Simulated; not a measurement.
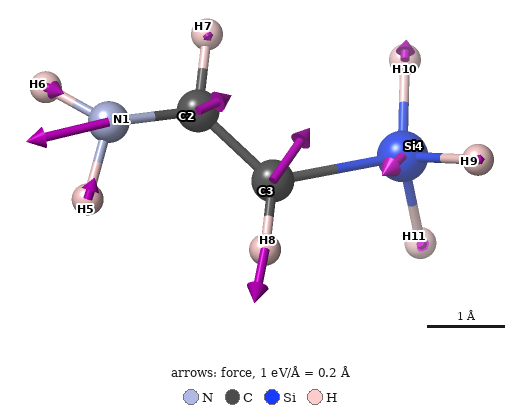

Starting geometry of C2H7NSi (coarse preliminary run) with the computed forces as purple arrows. A ball-and-stick model, seen at a tilt.

The start comes from a force field.

Computed with RKS PBE-D4/def2-SVP. Settings: force threshold 0.03 eV/Å; at most 200 steps.

Is this structure relaxed? If not, where do the atoms go?

Answer. It isn't relaxed: the largest force vector, on N1, is 5.65 eV/Å. The final displacements follow the starting forces only in part (cosine between the two patterns 0.33). The energy falls by 59.5 kJ/mol in 6 accepted moves (7 points after the start). The largest force component goes from 4.9 to 0.024 eV/Å. The line search rejected the trial step at point 5 of the run, counted from 0. The largest move after the best rigid fit is that of H11, 0.19 Å. Largest moves by element: H 0.19 Å, N 0.11 Å, C 0.08 Å, Si 0.07 Å. Some distances before and after: C3–H8 1.012 → 1.107 Å, Si4–H10 1.426 → 1.509 Å, N1–C2 1.313 → 1.373 Å, C3–Si4 1.906 → 1.854 Å. Bond angles that change, for instance: H5–N1–H6 106.7° → 115.0°, C3–Si4–H9 105.8° → 113.3°, H10–Si4–H11 113.7° → 108.1°.

Cost: the run behind this (11 atoms in its input) took 12 s on 2 threads of Arm Neoverse V2. Command: `dft run in.yaml --threads 2 --pin off --events-out ev --progress --plain --max-ram 4352MiB`. The host was shared, so the time is rough. The program was a development build.
